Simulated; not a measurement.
# Band structure of 1T-TiO₂ bilayer in an electric field

1T-TiO₂ bilayer, with a = 2.935 Å in the plane. Calculated with the LDA functional (a plane-wave cutoff of 420 eV and 18 × 18 × 1 k-points). The field stands at right angles to the layer. Each panel has its zero at its own valence-band top.

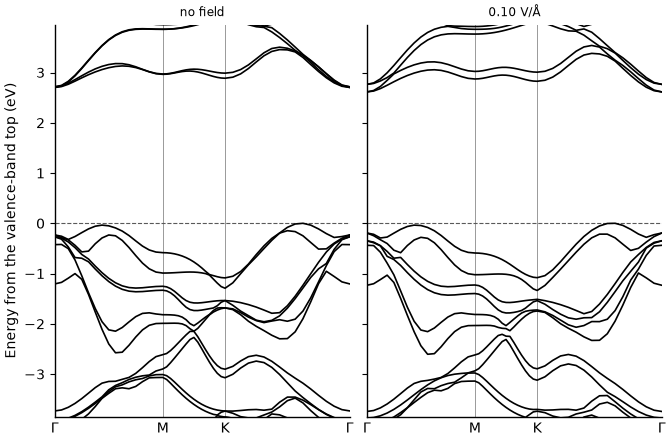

| field | gap on the path (eV) | smallest vertical gap (eV) | valence top | conduction bottom |
| --- | --- | --- | --- | --- |
| no field | 2.70 | 2.94 | between Γ and K (about 37 % of the way from Γ) | Γ |
| 0.10 V/Å | 2.61 | 2.81 | between Γ and K (about 37 % of the way from Γ) | Γ |

The gap on this path is largest with no field, 2.70 eV, and smallest with 0.10 V/Å, 2.61 eV. Gaps from LDA tend to fall short of measured ones, often by a third or more.

Run times and hardware (LDA, TiO2, 6 atoms, k-mesh 18×18×1, cutoff 420 eV), all on 2 threads of Arm Neoverse V1, shared host:

| run | wall time |
| --- | --- |
| SCF, bands and DOS | 48 s |
| SCF and bands (altered settings) | 30 s |
